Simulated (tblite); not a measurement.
# Run report: C6H12OSi2, geometry relaxation (part 1 of 4)

The run: geometry relaxation of C6H12OSi2. Method and program: GFN2-xTB geometry optimisation, gas phase (tblite 0.8.0).

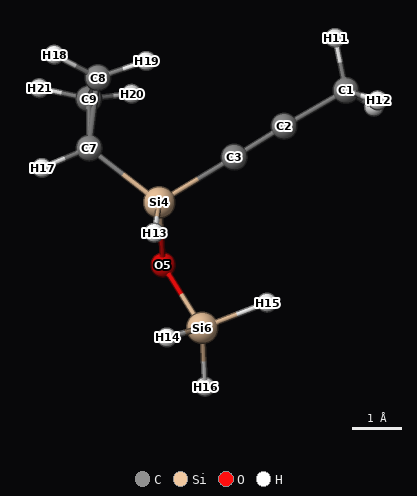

Figure 1. The structure as given in the input (ball-and-stick view, seen at a tilt; atoms are numbered from 1 in the order of the input).

Key numbers

| quantity | value |
| --- | --- |
| outcome | converged |
| total energy | −721.3501 eV |
| hardware | 1 CPU thread, shared host |
| wall time | 1.1 s |
| peak memory | 0.18 GiB |

Input file
```
{"job": {"kind": "relax", "xc": "GFN2-xTB", "basis": "xTB"}, "charge": 0, "multiplicity": 1}
C      2.817200     2.237400    -0.100600
C      1.746200     1.218800    -0.033600
C      0.899300     0.347800     0.049100
Si    -0.382000    -0.934500     0.165100
O     -0.226300    -1.914200    -1.219700
Si     0.944200    -3.127200    -0.848100
C     -2.041600    -0.155800     0.368500
C     -2.100500     1.194600     1.039500
C     -2.431600     1.036400    -0.446700
H      3.297900     2.236800    -1.093500
H      2.385500     3.214900     0.190500
H      3.633600     2.012000     0.627000
H     -0.133600    -1.836100     1.335200
H      0.486200    -3.749600     0.417200
H      2.196400    -2.402000    -0.505500
H      1.115000    -4.107300    -1.898700
H     -2.841900    -0.847000     0.735800
H     -2.986800     1.335600     1.719900
H     -1.153200     1.688800     1.309100
H     -1.707000     1.477900    -1.159700
H     -3.525700     1.089800    -0.651500
```

The first line tells a small driver script what to run in tblite; the rest is the geometry in Å.

Command:
```bash
OMP_NUM_THREADS=1 python <driver script> task.json out
```

Output
```
step      E/eV     max force
  0    -720.28648    2.503
  1    -720.53453    2.879
  2    -720.50926    5.435
  3    -720.73585    0.649
  4    -720.76973    0.425
  5    -720.82965    0.590
  6    -720.85777    0.480
  7    -720.90791    0.477
  8    -720.94115    0.453
  9    -720.97774    0.408
 10    -721.01155    0.422
 11    -721.04508    0.485
 12    -721.07739    0.440
 13    -721.11064    0.364
 14    -721.14149    0.376
 15    -721.16464    0.338
 16    -721.17781    0.205
 17    -721.18601    0.190
 18    -721.19462    0.195
 19    -721.20179    0.183
 20    -721.20632    0.147
 21    -721.20940    0.137
 22    -721.21311    0.157
 23    -721.21908    0.250
 24    -721.22688    0.232
 25    -721.23421    0.203
 26    -721.24034    0.187
 27    -721.24617    0.191
 28    -721.25219    0.209
 29    -721.25815    0.184
 30    -721.26371    0.165
 31    -721.26828    0.184
 32    -721.27323    0.187
 33    -721.27846    0.203
 34    -721.28300    0.151
 35    -721.28612    0.131
 36    -721.28911    0.158
 37    -721.29279    0.190
 38    -721.29842    0.178
 39    -721.30437    0.170
 40    -721.30934    0.138
 41    -721.31325    0.137
 42    -721.31717    0.167
 43    -721.32080    0.130
 44    -721.32439    0.122
 45    -721.32703    0.128
 46    -721.32909    0.110
 47    -721.33086    0.102
 48    -721.33300    0.118
 49    -721.33472    0.104
 50    -721.33600    0.071
 51    -721.33683    0.065
 52    -721.33747    0.061
 53    -721.33812    0.063
 54    -721.33885    0.086
 55    -721.33954    0.087
 56    -721.34027    0.069
 57    -721.34104    0.069
 58    -721.34178    0.074
 59    -721.34243    0.049
 60    -721.34290    0.055
 61    -721.34335    0.055
 62    -721.34387    0.048
 63    -721.34439    0.042
 64    -721.34479    0.039
 65    -721.34511    0.043
 66    -721.34540    0.039
 67    -721.34564    0.026
 68    -721.34578    0.031
 69    -721.34587    0.021
 70    -721.34594    0.020
 71    -721.34612    0.022
 72    -721.34625    0.020
 73    -721.34638    0.022
 74    -721.34645    0.022
 75    -721.34651    0.021
 76    -721.34661    0.018
 77    -721.34676    0.028
 78    -721.34689    0.033
 79    -721.34699    0.027
 80    -721.34707    0.025
 81    -721.34713    0.031
 82    -721.34722    0.019
 83    -721.34733    0.017
 84    -721.34740    0.019
 85    -721.34747    0.020
 86    -721.34754    0.020
 87    -721.34762    0.021
 88    -721.34772    0.021
 89    -721.34787    0.027
 90    -721.34805    0.037
 91    -721.34827    0.033
 92    -721.34845    0.035
 93    -721.34863    0.033
 94    -721.34878    0.038
 95    -721.34918    0.041
 96    -721.34948    0.035
 97    -721.34964    0.048
 98    -721.34977    0.033
 99    -721.34986    0.017
100    -721.34992    0.013
101    -721.34997    0.013
102    -721.35002    0.017
103    -721.35006    0.014
104    -721.35009    0.012
105    -721.35011    0.024
106    -721.35011    0.043
107    -721.35013    0.009
```

Trajectory as extended XYZ (Å, eV, eV/Å), 39 of the 108 frames kept, from step=0 to step=107
```
21
Properties=species:S:1:pos:R:3:forces:R:3 step=0 energy=-720.28648
C     2.8172    2.2374   -0.1006   -0.1610  -0.4870   0.5110
C     1.7462    1.2188   -0.0336    0.1930  -0.2020   0.0690
C     0.8993    0.3478    0.0491    1.4400   1.4710  -0.1150
Si   -0.3820   -0.9345    0.1651   -0.0440  -1.3100  -0.6690
O    -0.2263   -1.9142   -1.2197    1.3870  -0.9120   1.8740
Si    0.9442   -3.1272   -0.8481   -0.6690   1.1130   0.0250
C    -2.0416   -0.1558    0.3685   -0.7110  -0.3620   0.5910
C    -2.1005    1.1946    1.0395   -0.6440  -0.0090  -0.3050
C    -2.4316    1.0364   -0.4467   -0.6300   0.3930   0.8540
H     3.2979    2.2368   -1.0935   -0.5040   0.2150   0.3420
H     2.3855    3.2149    0.1905    0.3040  -0.4330  -0.4680
H     3.6336    2.0120    0.6270   -0.6950  -0.0320  -0.3520
H    -0.1336   -1.8361    1.3352   -0.1630   0.5650  -0.1260
H     0.4862   -3.7496    0.4172    0.1310  -0.1170  -0.4700
H     2.1964   -2.4020   -0.5055   -0.3260  -0.2590  -0.2600
H     1.1150   -4.1073   -1.8987   -0.2290   0.1740  -0.2290
H    -2.8419   -0.8470    0.7358    0.5610   0.6490  -0.7080
H    -2.9868    1.3356    1.7199    1.2970   0.1080  -0.6560
H    -1.1532    1.6888    1.3091   -0.8280  -0.2930  -0.0560
H    -1.7070    1.4779   -1.1597   -0.8680  -0.5350   0.4690
H    -3.5257    1.0898   -0.6515    1.1580   0.2630  -0.3190
21
Properties=species:S:1:pos:R:3:forces:R:3 step=3 energy=-720.73585
C     2.8157    2.2270   -0.0882   -0.0440  -0.0310  -0.0420
C     1.7712    1.2258   -0.0314   -0.0690  -0.2910   0.0800
C     0.9211    0.3696    0.0471    0.0580   0.0460  -0.0400
Si   -0.3792   -0.9562    0.1495    0.1800   0.5570   0.2640
O    -0.1772   -1.9494   -1.1497    0.0790  -0.1310   0.3490
Si    0.9334   -3.1032   -0.8471    0.4160  -0.4920   0.0790
C    -2.0489   -0.1617    0.3819    0.1940  -0.0790  -0.1240
C    -2.1141    1.1920    1.0268    0.1000  -0.0870   0.1300
C    -2.4463    1.0473   -0.4137   -0.0470  -0.1030  -0.0320
H     3.2740    2.2463   -1.0777   -0.1830   0.1100  -0.0440
H     2.3975    3.1984    0.1702    0.0160   0.0820  -0.1550
H     3.6093    2.0071    0.6192    0.0170  -0.1610   0.2060
H    -0.1411   -1.8102    1.3324   -0.0910   0.3480   0.1030
H     0.4927   -3.7565    0.3947    0.0960  -0.2080  -0.2300
H     2.1829   -2.4133   -0.5181    0.0150  -0.0880  -0.1590
H     1.1013   -4.0922   -1.9056   -0.2700   0.3270  -0.1080
H    -2.8333   -0.8302    0.7093   -0.1560  -0.0130  -0.2510
H    -2.9415    1.3436    1.7014    0.0760   0.1650   0.1570
H    -1.1900    1.6756    1.3059   -0.0820   0.0100   0.0070
H    -1.7464    1.4530   -1.1376   -0.2340  -0.1770   0.0900
H    -3.4900    1.1040   -0.6698   -0.0700   0.2140  -0.2780
21
Properties=species:S:1:pos:R:3:forces:R:3 step=6 energy=-720.85777
C     2.8151    2.2217   -0.0840    0.0830   0.0450   0.0490
C     1.7862    1.2121   -0.0232    0.2710   0.3190  -0.0100
C     0.9272    0.3749    0.0426   -0.0710  -0.0510  -0.0050
Si   -0.3600   -0.9198    0.1689   -0.1300  -0.3580  -0.0210
O    -0.1507   -1.9733   -1.0820    0.0630  -0.0110   0.1800
Si    0.9683   -3.1388   -0.8351   -0.1360   0.1920   0.0370
C    -2.0430   -0.1677    0.3739   -0.3230   0.0410  -0.0070
C    -2.1128    1.1788    1.0337   -0.1370   0.0070  -0.0190
C    -2.4601    1.0380   -0.4050   -0.0910   0.0320  -0.0780
H     3.2475    2.2602   -1.0804    0.0510  -0.0420  -0.0920
H     2.4018    3.2018    0.1475   -0.0520   0.0230   0.0500
H     3.6003    1.9886    0.6365   -0.0120   0.0160  -0.0260
H    -0.1529   -1.7595    1.3497    0.0200   0.1840   0.3580
H     0.5057   -3.7911    0.3688    0.0450  -0.4220   0.2240
H     2.1904   -2.4256   -0.5398    0.3880   0.0020  -0.0390
H     1.0650   -4.0566   -1.9330   -0.1630  -0.0320  -0.4390
H    -2.8464   -0.8285    0.6705   -0.0150  -0.1210  -0.1130
H    -2.9222    1.3639    1.7176   -0.0990  -0.0110   0.1710
H    -1.2021    1.6761    1.3065    0.2110   0.0640  -0.0150
H    -1.7761    1.4300   -1.1287    0.2480   0.1150  -0.2200
H    -3.4899    1.1318   -0.7056   -0.1510   0.0090   0.0170
21
Properties=species:S:1:pos:R:3:forces:R:3 step=8 energy=-720.94115
C     2.8244    2.2253   -0.0794    0.0760   0.1470  -0.0990
C     1.8083    1.2125   -0.0149   -0.3220  -0.0640  -0.0240
C     0.9352    0.3840    0.0370    0.1090   0.1450   0.0100
Si   -0.3559   -0.9082    0.1912   -0.2380  -0.1000   0.1020
O    -0.1237   -1.9964   -1.0057   -0.0780  -0.0220  -0.1570
Si    0.9957   -3.1644   -0.8211   -0.0330  -0.0320  -0.0950
C    -2.0609   -0.1719    0.3630   -0.1210   0.2120  -0.0240
C    -2.1207    1.1712    1.0424   -0.1180   0.1570  -0.2960
C    -2.4796    1.0354   -0.4108    0.1520   0.2610   0.0370
H     3.2281    2.2691   -1.0909    0.2140  -0.1040   0.0660
H     2.4009    3.2081    0.1317    0.0060  -0.0450   0.1830
H     3.5937    1.9730    0.6520    0.0960   0.2030  -0.1590
H    -0.1621   -1.6932    1.4031    0.0730   0.0640   0.4420
H     0.5242   -3.8652    0.3636    0.1820  -0.2910   0.0820
H     2.2337   -2.4390   -0.5651    0.1760  -0.1790  -0.0360
H     1.0132   -4.0208   -1.9977   -0.1160   0.1820  -0.0550
H    -2.8641   -0.8410    0.6238   -0.0880  -0.1780   0.0600
H    -2.9138    1.3818    1.7492    0.0010  -0.1490  -0.0830
H    -1.1973    1.6798    1.3039   -0.1170  -0.2030  -0.1500
H    -1.7829    1.4179   -1.1383    0.1280   0.1090  -0.0230
H    -3.5052    1.1590   -0.7375    0.0200  -0.1130   0.2200
21
Properties=species:S:1:pos:R:3:forces:R:3 step=11 energy=-721.04508
C     2.8350    2.2389   -0.0853   -0.2000  -0.1470  -0.0190
C     1.8058    1.2252   -0.0121   -0.1670  -0.0150  -0.0510
C     0.9353    0.3925    0.0357   -0.1990  -0.1070   0.0890
Si   -0.3763   -0.9077    0.2343    0.1440   0.1520   0.1640
O    -0.1068   -2.0224   -0.9372   -0.0600   0.0140   0.1630
Si    1.0191   -3.1966   -0.8154   -0.0070  -0.0890  -0.0070
C    -2.0987   -0.1614    0.3464    0.2080  -0.0960  -0.0740
C    -2.1462    1.1858    1.0243    0.0300  -0.0930   0.0090
C    -2.4872    1.0655   -0.4255    0.0360  -0.1020  -0.0290
H     3.2415    2.2648   -1.0964    0.1420  -0.0010   0.0960
H     2.4007    3.2126    0.1419    0.0800   0.0030   0.0610
H     3.6034    1.9871    0.6457    0.1030   0.1670  -0.1280
H    -0.1628   -1.6047    1.5223   -0.0030   0.1520  -0.0330
H     0.5774   -3.9876    0.3625    0.3280   0.0850  -0.3470
H     2.3036   -2.4862   -0.5992   -0.2680  -0.3800  -0.0530
H     0.9392   -3.9539   -2.0765   -0.0230   0.2430   0.2630
H    -2.8909   -0.8706    0.5787    0.0310   0.2590   0.0260
H    -2.9091    1.3805    1.7693   -0.0760  -0.0340  -0.2590
H    -1.2031    1.6567    1.2799   -0.0870  -0.1230  -0.0690
H    -1.7702    1.4248   -1.1539   -0.1100   0.1130   0.1230
H    -3.5186    1.1738   -0.7401    0.0990   0.0000   0.0750
21
Properties=species:S:1:pos:R:3:forces:R:3 step=14 energy=-721.14149
C     2.8228    2.2352   -0.0918    0.0710   0.0270   0.0590
C     1.7799    1.2332   -0.0159    0.2370   0.1420  -0.0020
C     0.9155    0.3970    0.0478   -0.0720   0.0420   0.0630
Si   -0.3781   -0.8946    0.2990    0.0440  -0.1470   0.0020
O    -0.0921   -2.0512   -0.8291   -0.0030  -0.0030   0.3140
Si    1.0343   -3.2340   -0.8133   -0.2840   0.2020  -0.1400
C    -2.1079   -0.1619    0.3200    0.0480  -0.1270  -0.0130
C    -2.1672    1.1801    1.0032    0.1200  -0.2080   0.1620
C    -2.4895    1.0773   -0.4388   -0.0230  -0.2500  -0.0990
H     3.2697    2.2612   -1.0854   -0.1280   0.0230  -0.0470
H     2.4131    3.2143    0.1564   -0.0330   0.0190  -0.1040
H     3.6222    2.0228    0.6196   -0.0770  -0.1300   0.0560
H    -0.1645   -1.4888    1.6389   -0.0130   0.0590  -0.1220
H     0.6827   -4.1038    0.3092    0.1290  -0.0500  -0.0490
H     2.3365   -2.5934   -0.6427    0.0280  -0.1120   0.0260
H     0.8578   -3.8488   -2.1214   -0.0060  -0.0210   0.0040
H    -2.9137   -0.8597    0.5341    0.0360   0.1700   0.0180
H    -2.9168    1.3754    1.7497   -0.2730   0.0200  -0.0910
H    -1.2197    1.6170    1.2480    0.2580   0.1700   0.1480
H    -1.7759    1.4496   -1.1516    0.0530   0.1910  -0.0790
H    -3.5179    1.1901   -0.7363   -0.1120  -0.0180  -0.1060
21
Properties=species:S:1:pos:R:3:forces:R:3 step=17 energy=-721.18601
C     2.8256    2.2388   -0.0913    0.0660   0.0700  -0.0230
C     1.7835    1.2400   -0.0137    0.0280  -0.0110   0.0440
C     0.9061    0.4159    0.0601    0.0690   0.1220   0.0310
Si   -0.3723   -0.8830    0.3522   -0.0100   0.1260   0.0320
O    -0.0773   -2.0811   -0.7045   -0.1180  -0.0570   0.0130
Si    1.0315   -3.2558   -0.8241    0.0280  -0.0510  -0.0420
C    -2.1088   -0.1726    0.2991   -0.0310   0.0620   0.0520
C    -2.1694    1.1578    1.0025   -0.0010   0.1330  -0.0840
C    -2.4936    1.0654   -0.4535    0.0980   0.1310   0.0230
H     3.2658    2.2652   -1.0865   -0.0740   0.0020  -0.0920
H     2.4178    3.2198    0.1480   -0.0460   0.0450  -0.0470
H     3.6246    2.0247    0.6167   -0.0320  -0.1190   0.0930
H    -0.1703   -1.3880    1.7171    0.0160  -0.0560   0.0410
H     0.7712   -4.2035    0.2603    0.0260  -0.0280  -0.0630
H     2.3676   -2.6805   -0.6773   -0.0010  -0.0140   0.0030
H     0.7879   -3.7680   -2.1629   -0.0230  -0.0660  -0.0340
H    -2.9335   -0.8429    0.4947   -0.0160  -0.1100   0.0890
H    -2.9406    1.3774    1.7298   -0.0220  -0.0960  -0.1620
H    -1.2147    1.6058    1.2426   -0.0860   0.0240   0.1170
H    -1.7843    1.4773   -1.1548    0.0210   0.0500  -0.0090
H    -3.5257    1.2043   -0.7550    0.1080  -0.1560   0.0170
21
Properties=species:S:1:pos:R:3:forces:R:3 step=20 energy=-721.20632
C     2.8345    2.2480   -0.0929   -0.0610  -0.0410  -0.0150
C     1.7939    1.2480   -0.0080   -0.0610   0.0100   0.0130
C     0.9063    0.4363    0.0719   -0.0220  -0.0370   0.0250
Si   -0.3694   -0.8682    0.3736    0.0530   0.0120   0.0100
O    -0.0898   -2.0981   -0.6549   -0.0110  -0.0180  -0.0040
Si    1.0240   -3.2619   -0.8364    0.0620  -0.0380   0.0780
C    -2.1094   -0.1706    0.2991    0.0730   0.0540   0.0050
C    -2.1686    1.1638    0.9948   -0.0790   0.0570  -0.0050
C    -2.4808    1.0717   -0.4590    0.0340  -0.0010  -0.0190
H     3.2541    2.2668   -1.0986    0.0300   0.0100   0.0290
H     2.4142    3.2276    0.1378    0.0660   0.0010   0.0030
H     3.6197    2.0096    0.6261   -0.0040   0.0630  -0.0580
H    -0.1693   -1.3633    1.7440    0.0220  -0.0290   0.0230
H     0.8086   -4.2393    0.2318   -0.0320  -0.0290  -0.0620
H     2.3748   -2.7158   -0.6874   -0.0560   0.0410  -0.0390
H     0.7628   -3.7522   -2.1786   -0.0430  -0.0440  -0.0600
H    -2.9375   -0.8444    0.4971    0.1090   0.0290   0.0140
H    -2.9621    1.3647    1.6960   -0.0680   0.0250   0.0230
H    -1.2199    1.6095    1.2617   -0.1230   0.0220   0.0770
H    -1.7805    1.5000   -1.1592    0.0550  -0.0440  -0.0130
H    -3.5145    1.1847   -0.7592    0.0560  -0.0430  -0.0220
```

Hardware used: one thread of Arm Neoverse V1. The machine was shared with other jobs.
